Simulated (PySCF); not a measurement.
CH$_{10}$GeNOSi$_{2}$: geometry relaxation (part 1 of 2)

System: CH$_{10}$GeNOSi$_{2}$, multiplicity 2, SMILES [SiH3]N[C]([SiH3])[O][GeH3].
Method: PBE0-D3(BJ)/def2-SVP geometry optimisation, gas phase (PySCF 2.14.0).

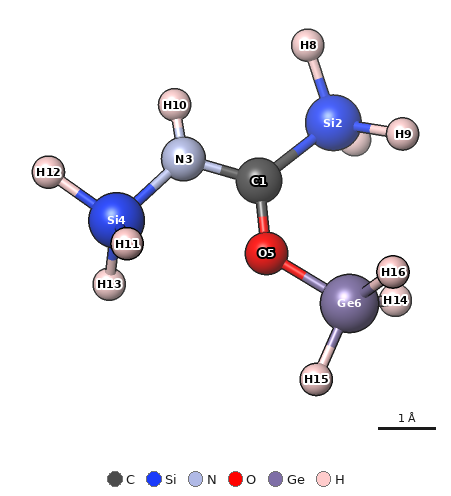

The structure as given in the input (ball-and-stick view, seen at a tilt; atoms are numbered from 1 in the order of the input). Sticks mark near contacts.

The input
```
{"job": {"xc": "PBE0", "basis": "def2-SVP", "d3": "d3bj", "grid": 2, "kind": "geom", "shake": 0.01}, "charge": 0, "multiplicity": 2}
C     -0.181823     0.415692     0.168789
Si     0.543442     2.114722     0.200210
N     -1.559042     0.179165     0.285880
Si    -2.171276    -1.398856     0.044478
O      0.465467    -0.690687    -0.242499
Ge     2.185822    -0.921122    -0.405080
H      0.793312     2.776871    -1.102993
H     -0.374023     2.952020     0.961334
H      1.869082     2.010338     0.869143
H     -2.089545     0.963296     0.615002
H     -1.642381    -2.376162     0.992932
H     -3.616472    -1.165752     0.331524
H     -2.011760    -1.823882    -1.342583
H      2.732217     0.097598    -1.343996
H      2.178797    -2.322474    -0.954281
H      2.866731    -0.822082     0.944285
```

The first line tells a small driver script what to run in PySCF; the rest is the geometry in Å.

Run as:
```bash
OMP_NUM_THREADS=1 python <driver script> task.json out
```

The program's output
```
step   0  E = -2828.77494380  max force = 0.033302
step   1  E = -2828.78187239  max force = 0.018631
step   2  E = -2828.78286545  max force = 0.006037
step   3  E = -2828.78294838  max force = 0.002680
step   4  E = -2828.78305960  max force = 0.001116
step   5  E = -2828.78309404  max force = 0.000801
step   6  E = -2828.78316913  max force = 0.001288
step   7  E = -2828.78332214  max force = 0.002862
step   8  E = -2828.78343260  max force = 0.002274
step   9  E = -2828.78357512  max force = 0.001215
step  10  E = -2828.78362424  max force = 0.001034
step  11  E = -2828.78365729  max force = 0.000651
step  12  E = -2828.78370042  max force = 0.000747
step  13  E = -2828.78372217  max force = 0.000837
step  14  E = -2828.78375157  max force = 0.000870
step  15  E = -2828.78377090  max force = 0.000501
step  16  E = -2828.78378837  max force = 0.000270
step  17  E = -2828.78380075  max force = 0.000583
step  18  E = -2828.78381715  max force = 0.000997
step  19  E = -2828.78383893  max force = 0.001230
step  20  E = -2828.78385665  max force = 0.000891
step  21  E = -2828.78387582  max force = 0.000498
step  22  E = -2828.78387637  max force = 0.000606
step  23  E = -2828.78389790  max force = 0.000579
step  24  E = -2828.78390857  max force = 0.000328
optimisation converged
```

Trajectory as extended XYZ (Å, eV, eV/Å), 25 frames, from step=0 to step=24
```
16
Properties=species:S:1:pos:R:3:forces:R:3 step=0 energy=-76974.88696
C    -0.1818    0.4157    0.1688   -0.7646   0.7627   0.2353
Si    0.5434    2.1147    0.2002    0.3203  -0.5992  -0.1153
N    -1.5590    0.1792    0.2859    1.7125   0.7323  -0.0850
Si   -2.1713   -1.3989    0.0445   -1.0482  -0.0190   0.0966
O     0.4655   -0.6907   -0.2425   -1.3821  -0.1964   0.0480
Ge    2.1858   -0.9211   -0.4051    0.9019  -0.6812   0.2233
H     0.7933    2.7769   -1.1030    0.0519   0.2181  -0.3749
H    -0.3740    2.9520    0.9613   -0.4567   0.4346   0.4169
H     1.8691    2.0103    0.8691    0.2051   0.0756   0.0858
H    -2.0896    0.9633    0.6150   -0.3987   0.1964   0.1682
H    -1.6424   -2.3762    0.9929    0.2391  -0.5248   0.3008
H    -3.6165   -1.1658    0.3315   -0.1671  -0.2353  -0.0219
H    -2.0118   -1.8239   -1.3426    0.0916  -0.3811  -0.5463
H     2.7322    0.0976   -1.3440    0.3150   0.6521  -0.6242
H     2.1788   -2.3225   -0.9543    0.2208  -0.4609  -0.2182
H     2.8667   -0.8221    0.9443    0.1593   0.0261   0.4108
16
Properties=species:S:1:pos:R:3:forces:R:3 step=1 energy=-76975.07550
C    -0.1686    0.4617    0.1479    0.1544  -0.0899  -0.0132
Si    0.5982    2.1449    0.1548   -0.0506   0.0662  -0.0263
N    -1.5264    0.2331    0.2774   -0.2891   0.2318   0.0795
Si   -2.2481   -1.3393    0.0278    0.1039  -0.3108  -0.0496
O     0.4321   -0.6925   -0.2552    0.9580  -0.1825  -0.1205
Ge    2.2489   -0.9637   -0.4011   -0.6867   0.1368   0.0373
H     0.7946    2.8414   -1.1714   -0.0083  -0.0222   0.0342
H    -0.3120    3.0086    0.9734    0.0314  -0.0039  -0.0030
H     1.9591    2.0721    0.7827   -0.0259  -0.0290  -0.0217
H    -2.0914    0.9993    0.6258    0.0766  -0.0075  -0.0088
H    -1.7199   -2.3897    0.9548   -0.0399   0.0422   0.0139
H    -3.7015   -1.1421    0.3070   -0.0075   0.0670   0.0127
H    -2.0843   -1.8545   -1.3655   -0.0257   0.0607  -0.0031
H     2.7943    0.1099   -1.3779   -0.0726  -0.1499   0.1468
H     2.3299   -2.3916   -0.9793   -0.0315   0.2093   0.0928
H     2.8864   -0.8396    1.0033   -0.0865  -0.0181  -0.1710
16
Properties=species:S:1:pos:R:3:forces:R:3 step=2 energy=-76975.10252
C    -0.1480    0.4345    0.1328    0.0029   0.0807   0.0431
Si    0.5868    2.1313    0.1340    0.0768   0.0299  -0.0324
N    -1.5108    0.2241    0.2815    0.0316  -0.1157  -0.0449
Si   -2.2557   -1.3406    0.0283   -0.0428  -0.0878  -0.0050
O     0.4647   -0.7107   -0.2805    0.1480   0.0181  -0.0144
Ge    2.2586   -0.9522   -0.3845   -0.3104   0.0515   0.0224
H     0.7451    2.8359   -1.1902   -0.0162  -0.0010   0.0050
H    -0.3112    2.9790    0.9801    0.0047  -0.0093   0.0053
H     1.9613    2.0657    0.7277    0.0037   0.0085   0.0020
H    -2.0544    0.9982    0.6431    0.0372  -0.0014   0.0056
H    -1.7450   -2.4063    0.9446    0.0017   0.0228   0.0035
H    -3.6980   -1.0971    0.3332   -0.0065   0.0007  -0.0003
H    -2.1297   -1.8342   -1.3755    0.0093   0.0292   0.0012
H     2.8145    0.1408   -1.3120    0.0206  -0.0034  -0.0022
H     2.3629   -2.3530   -0.9867    0.0195  -0.0276  -0.0089
H     2.8505   -0.8575    1.0287    0.0198   0.0048   0.0200
16
Properties=species:S:1:pos:R:3:forces:R:3 step=3 energy=-76975.10477
C    -0.1549    0.4528    0.1241   -0.1281  -0.0934   0.0533
Si    0.6025    2.1423    0.1188   -0.0502   0.0170  -0.0071
N    -1.5120    0.2130    0.2850    0.0387   0.1378   0.0189
Si   -2.2469   -1.3578    0.0239    0.0144   0.0271  -0.0045
O     0.4520   -0.6915   -0.2952    0.0481  -0.0223  -0.0741
Ge    2.2298   -0.9451   -0.3684    0.0160  -0.0462   0.0132
H     0.7414    2.8503   -1.2047   -0.0069  -0.0020  -0.0064
H    -0.2686    2.9955    0.9862    0.0022   0.0050   0.0081
H     1.9868    2.0587    0.6865   -0.0097  -0.0090   0.0037
H    -2.0577    0.9774    0.6619   -0.0363   0.0153   0.0128
H    -1.7158   -2.4255    0.9240    0.0020  -0.0013   0.0027
H    -3.6874   -1.1259    0.3488    0.0068  -0.0076  -0.0028
H    -2.1312   -1.8241   -1.3892    0.0045  -0.0022  -0.0012
H     2.8184    0.1470   -1.2721    0.0396   0.0285  -0.0392
H     2.3377   -2.3403   -0.9797    0.0264  -0.0557  -0.0228
H     2.7974   -0.8689    1.0548    0.0324   0.0090   0.0455
16
Properties=species:S:1:pos:R:3:forces:R:3 step=4 energy=-76975.10780
C    -0.1542    0.4527    0.1262   -0.0362   0.0149   0.0574
Si    0.5897    2.1483    0.1196    0.0055  -0.0066  -0.0170
N    -1.5119    0.2242    0.2896    0.0180  -0.0005  -0.0100
Si   -2.2378   -1.3494    0.0219   -0.0127   0.0020  -0.0050
O     0.4525   -0.6916   -0.2984   -0.0097   0.0248  -0.0498
Ge    2.2299   -0.9611   -0.3686    0.0270  -0.0313   0.0208
H     0.7136    2.8594   -1.2040   -0.0077   0.0001  -0.0018
H    -0.2825    2.9928    0.9947    0.0005  -0.0005   0.0050
H     1.9775    2.0740    0.6795   -0.0019  -0.0023   0.0005
H    -2.0574    0.9880    0.6692    0.0036   0.0016   0.0048
H    -1.7001   -2.4162    0.9192   -0.0034  -0.0021   0.0037
H    -3.6806   -1.1302    0.3442    0.0007  -0.0055  -0.0015
H    -2.1143   -1.8090   -1.3927   -0.0015  -0.0022  -0.0001
H     2.8346    0.1227   -1.2762    0.0090   0.0018  -0.0114
H     2.3328   -2.3619   -0.9764    0.0042  -0.0015   0.0014
H     2.7996   -0.8848    1.0568    0.0044   0.0071   0.0031
16
Properties=species:S:1:pos:R:3:forces:R:3 step=5 energy=-76975.10874
C    -0.1497    0.4519    0.1243    0.0044  -0.0277   0.0378
Si    0.5827    2.1521    0.1169    0.0182  -0.0051  -0.0169
N    -1.5062    0.2209    0.2914   -0.0063  -0.0162  -0.0071
Si   -2.2439   -1.3471    0.0199    0.0044   0.0129  -0.0028
O     0.4611   -0.6878   -0.3093   -0.0203   0.0412  -0.0405
Ge    2.2389   -0.9661   -0.3652    0.0168  -0.0065   0.0237
H     0.6861    2.8688   -1.2054   -0.0052   0.0013   0.0011
H    -0.2857    2.9867    1.0054    0.0015   0.0008   0.0024
H     1.9764    2.0843    0.6626    0.0005  -0.0011  -0.0018
H    -2.0477    0.9847    0.6770   -0.0039  -0.0022   0.0050
H    -1.7105   -2.4208    0.9118    0.0017  -0.0017   0.0005
H    -3.6843   -1.1216    0.3479    0.0016   0.0003  -0.0003
H    -2.1282   -1.8019   -1.3969    0.0032  -0.0024   0.0002
H     2.8595    0.1114   -1.2717   -0.0051  -0.0096   0.0003
H     2.3431   -2.3693   -0.9689   -0.0061   0.0095   0.0066
H     2.7996   -0.8881    1.0647   -0.0054   0.0065  -0.0080
16
Properties=species:S:1:pos:R:3:forces:R:3 step=6 energy=-76975.11078
C    -0.1505    0.4616    0.1194    0.0662  -0.0372   0.0268
Si    0.5734    2.1651    0.1068    0.0056   0.0028  -0.0058
N    -1.5033    0.2236    0.3009   -0.0275  -0.0419  -0.0067
Si   -2.2348   -1.3446    0.0110    0.0123   0.0125   0.0008
O     0.4614   -0.6686   -0.3397   -0.0495   0.0456  -0.0405
Ge    2.2348   -0.9803   -0.3511    0.0437   0.0211   0.0279
H     0.6253    2.8953   -1.2110    0.0028   0.0032   0.0037
H    -0.2681    2.9851    1.0344    0.0049   0.0057  -0.0033
H     1.9836    2.0964    0.6067    0.0039  -0.0016  -0.0054
H    -2.0430    0.9787    0.7064    0.0055  -0.0103  -0.0029
H    -1.6874   -2.4279    0.8828    0.0017  -0.0023  -0.0036
H    -3.6738   -1.1357    0.3541   -0.0040   0.0064   0.0022
H    -2.1269   -1.7755   -1.4138    0.0018  -0.0038   0.0023
H     2.9047    0.0743   -1.2517   -0.0282  -0.0212   0.0129
H     2.3312   -2.3901   -0.9418   -0.0201   0.0148   0.0092
H     2.7649   -0.8995    1.0914   -0.0191   0.0062  -0.0178
16
Properties=species:S:1:pos:R:3:forces:R:3 step=7 energy=-76975.11495
C    -0.1461    0.4920    0.1020    0.1472  -0.0603  -0.0047
Si    0.5469    2.2084    0.0805   -0.0079   0.0070   0.0198
N    -1.4862    0.2238    0.3231   -0.0669  -0.0560   0.0126
Si   -2.2020   -1.3428   -0.0160    0.0227   0.0176   0.0101
O     0.4689   -0.6039   -0.4326   -0.0994   0.0417  -0.0430
Ge    2.2168   -1.0198   -0.3099    0.0803   0.0470   0.0441
H     0.4561    2.9782   -1.2119    0.0143   0.0050   0.0041
H    -0.2078    2.9878    1.1129    0.0058   0.0098  -0.0149
H     1.9971    2.1391    0.4446    0.0134  -0.0019  -0.0110
H    -2.0208    0.9499    0.7850    0.0027  -0.0141  -0.0150
H    -1.6151   -2.4524    0.7959    0.0059  -0.0030  -0.0117
H    -3.6343   -1.1770    0.3740   -0.0069   0.0136   0.0052
H    -2.1240   -1.7087   -1.4603    0.0002  -0.0058   0.0027
H     3.0238   -0.0420   -1.1858   -0.0560  -0.0192   0.0199
H     2.2700   -2.4481   -0.8623   -0.0234   0.0158   0.0105
H     2.6482   -0.9267    1.1654   -0.0317   0.0029  -0.0284
16
Properties=species:S:1:pos:R:3:forces:R:3 step=8 energy=-76975.11795
C    -0.1440    0.5089    0.0892    0.1169  -0.0374  -0.0029
Si    0.5387    2.2301    0.0662   -0.0110   0.0087   0.0276
N    -1.4764    0.2213    0.3335   -0.0398  -0.0398   0.0208
Si   -2.1798   -1.3448   -0.0315    0.0140   0.0085   0.0112
O     0.4707   -0.5650   -0.4872   -0.0886   0.0123  -0.0560
Ge    2.1982   -1.0364   -0.2847    0.0602   0.0440   0.0392
H     0.3794    3.0212   -1.2064    0.0149   0.0020   0.0021
H    -0.1604    2.9933    1.1488    0.0036   0.0088  -0.0133
H     2.0055    2.1538    0.3540    0.0083  -0.0007  -0.0084
H    -2.0088    0.9285    0.8264    0.0029  -0.0082  -0.0197
H    -1.5647   -2.4672    0.7414    0.0066  -0.0007  -0.0112
H    -3.6062   -1.2062    0.3901   -0.0051   0.0107   0.0057
H    -2.1249   -1.6750   -1.4852   -0.0013  -0.0032   0.0019
H     3.0715   -0.1013   -1.1417   -0.0445  -0.0119   0.0128
H     2.2265   -2.4740   -0.8145   -0.0121   0.0084   0.0094
H     2.5660   -0.9290    1.2061   -0.0249  -0.0014  -0.0194
16
Properties=species:S:1:pos:R:3:forces:R:3 step=9 energy=-76975.12183
C    -0.1340    0.5498    0.0523   -0.0076   0.0441   0.0057
Si    0.5256    2.2822    0.0398    0.0062  -0.0052   0.0176
N    -1.4453    0.2139    0.3481    0.0219   0.0086   0.0439
Si   -2.1180   -1.3532   -0.0625   -0.0142  -0.0110   0.0016
O     0.4788   -0.4701   -0.6133   -0.0148  -0.0494  -0.0625
Ge    2.1367   -1.0755   -0.2315   -0.0043   0.0207   0.0079
H     0.2379    3.1189   -1.1792    0.0049  -0.0064  -0.0043
H    -0.0551    3.0098    1.2128   -0.0059  -0.0014  -0.0023
H     2.0142    2.1950    0.1716   -0.0021   0.0037   0.0069
H    -1.9718    0.8776    0.9034   -0.0084   0.0125  -0.0191
H    -1.4291   -2.4928    0.6186    0.0084   0.0025  -0.0044
H    -3.5239   -1.2806    0.4386    0.0032  -0.0019   0.0028
H    -2.1279   -1.6122   -1.5312   -0.0063   0.0026  -0.0013
H     3.1517   -0.2403   -1.0269    0.0049   0.0086  -0.0065
H     2.0986   -2.5276   -0.7197    0.0178  -0.0164   0.0080
H     2.3530   -0.9370    1.2838   -0.0037  -0.0116   0.0063
16
Properties=species:S:1:pos:R:3:forces:R:3 step=10 energy=-76975.12317
C    -0.1429    0.5288    0.0497   -0.0282   0.0358   0.0252
Si    0.5457    2.2496    0.0436   -0.0216   0.0073   0.0098
N    -1.4613    0.2128    0.3387    0.0532   0.0217   0.0238
Si   -2.1490   -1.3535   -0.0482   -0.0089  -0.0228   0.0028
O     0.4637   -0.5111   -0.5903    0.0027  -0.0524  -0.0502
Ge    2.1546   -1.0442   -0.2455   -0.0179   0.0063  -0.0062
H     0.3231    3.0772   -1.1953    0.0056  -0.0052  -0.0039
H    -0.0732    2.9973    1.1835   -0.0029  -0.0029   0.0023
H     2.0271    2.1457    0.2353   -0.0090   0.0043   0.0076
H    -1.9861    0.8930    0.8751   -0.0050   0.0154  -0.0175
H    -1.4710   -2.4890    0.6501    0.0006   0.0050  -0.0009
H    -3.5545   -1.2575    0.4500    0.0029  -0.0026   0.0007
H    -2.1609   -1.6364   -1.5128   -0.0055   0.0058  -0.0015
H     3.1087   -0.1501   -1.0517    0.0211  -0.0058  -0.0062
H     2.1755   -2.4929   -0.7444    0.0084  -0.0061  -0.0007
H     2.3919   -0.9119    1.2666    0.0045  -0.0038   0.0149
16
Properties=species:S:1:pos:R:3:forces:R:3 step=11 energy=-76975.12406
C    -0.1382    0.5327    0.0420   -0.0135   0.0203   0.0072
Si    0.5409    2.2572    0.0421   -0.0041  -0.0001   0.0016
N    -1.4540    0.2138    0.3365    0.0227   0.0058   0.0325
Si   -2.1429   -1.3531   -0.0474   -0.0026  -0.0088  -0.0007
O     0.4676   -0.5033   -0.6069   -0.0011  -0.0185  -0.0335
Ge    2.1498   -1.0526   -0.2442   -0.0090  -0.0020   0.0037
H     0.3109    3.0881   -1.1932    0.0040  -0.0041  -0.0030
H    -0.0805    2.9959    1.1866   -0.0050  -0.0045   0.0011
H     2.0228    2.1621    0.2314   -0.0011   0.0043   0.0066
H    -1.9774    0.8942    0.8740   -0.0083   0.0109  -0.0160
H    -1.4564   -2.4879    0.6433    0.0019   0.0025  -0.0008
H    -3.5443   -1.2605    0.4627    0.0022  -0.0021   0.0010
H    -2.1666   -1.6327   -1.5125   -0.0052   0.0023  -0.0010
H     3.1248   -0.1667   -1.0347    0.0110  -0.0008  -0.0030
H     2.1663   -2.5002   -0.7472    0.0049  -0.0042  -0.0022
H     2.3688   -0.9292    1.2719    0.0032  -0.0009   0.0066
16
Properties=species:S:1:pos:R:3:forces:R:3 step=12 energy=-76975.12524
C    -0.1306    0.5468    0.0180   -0.0075  -0.0081  -0.0242
Si    0.5363    2.2755    0.0357    0.0146  -0.0062  -0.0072
N    -1.4393    0.2184    0.3308   -0.0046  -0.0192   0.0384
Si   -2.1222   -1.3540   -0.0442    0.0036   0.0135  -0.0083
O     0.4716   -0.4785   -0.6547    0.0095   0.0318   0.0081
Ge    2.1279   -1.0721   -0.2385   -0.0056  -0.0185   0.0064
H     0.2981    3.1156   -1.1915    0.0028  -0.0034  -0.0009
H    -0.0929    2.9940    1.1888   -0.0053  -0.0018  -0.0003
H     2.0188    2.1943    0.2252    0.0032   0.0021   0.0037
H    -1.9625    0.8981    0.8697   -0.0063   0.0033  -0.0135
H    -1.4038   -2.4827    0.6234    0.0030  -0.0011   0.0004
H    -3.5106   -1.2793    0.5024   -0.0006  -0.0019   0.0017
H    -2.1816   -1.6269   -1.5095   -0.0038  -0.0026   0.0006
H     3.1555   -0.2011   -0.9786   -0.0038   0.0061   0.0033
H     2.1372   -2.5142   -0.7596   -0.0023   0.0025  -0.0036
H     2.2894   -0.9758    1.2873    0.0030   0.0034  -0.0047
```

Time and hardware: the PBE0-D3(BJ)/def2-SVP geometry optimisation behind this (16 atoms in its input) took 12 min of wall time on one thread of Arm Neoverse V1, with a peak memory of 0.85 GiB. The host was shared, so the time is rough.
